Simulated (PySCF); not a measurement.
Input

```
{"job": {"kind": "inter", "xc": "wB97M-D3(BJ)", "basis": "def2-TZVPD", "pairs": false}, "charge": 0, "multiplicity": 1, "parts": [{"atoms": "0-1", "charge": 0, "multiplicity": 1}, {"atoms": "2-6", "charge": 0, "multiplicity": 1}]}
Br     1.368891    -0.447178     1.078028
H      0.046980    -0.515794     0.512385
C     -5.211256    -0.834652    -1.779156
C     -4.104670    -0.764024    -1.292262
C     -2.848207    -0.683516    -0.741891
N     -1.788628    -0.615915    -0.278036
H     -6.194158    -0.897494    -2.210684
```

Command:

```sh
OMP_NUM_THREADS=1 python cluster_run.py task.json out
```

Geometry: PBE0-D3(BJ)/def2-SVPD.

Computed with wB97M-D3(BJ)/def2-TZVPD, SCF density, gas phase in PySCF.

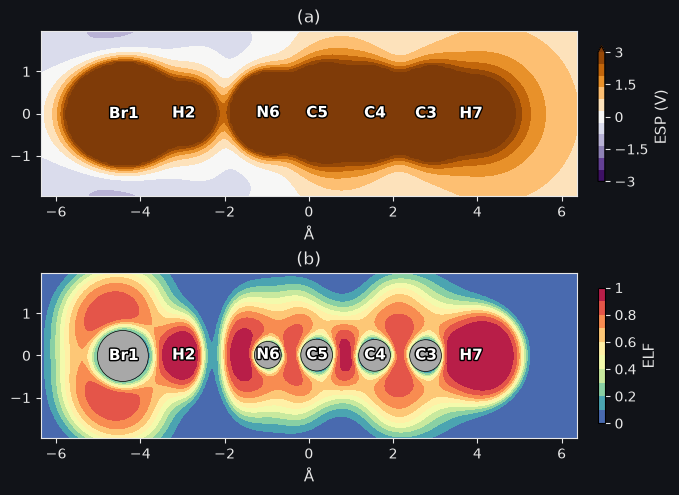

HBr···C$_{3}$HN (SMILES Br.C#CC#N). (a) molecular electrostatic potential; (b) electron localisation function on a plane that holds the molecular axis. Grey discs cover the atomic cores in the ELF map.

What does the map show?

Answer. The plane passes through Br, H, C and N nuclei. N6···H2 (2.00 Å): the ELF dips to about 0.10 between them. C–N (1.16 Å): the ELF peaks at about 0.85 between the atoms; a multiple bond. C–C (1.21 Å): the ELF peaks at about 0.85 between the atoms; a short, multiple covalent bond. C–H (1.08 Å): the ELF climbs to about 1 towards the hydrogen, as it does in any bond to H: an ordinary covalent bond to hydrogen. C–C (1.37 Å): the ELF peaks at about 0.95 between the atoms; localised, covalent bonding. The ELF also peaks beside Br1, away from the bonds: lone-pair regions. Outside the dense part of the complex the potential is most negative (−0.9 V) near Br1.

Timing: the PySCF run behind this (7 atoms in its input) took 42 s on one thread of Arm Neoverse V2, with a peak memory of 0.7 GiB. The host was shared, so the time is rough.
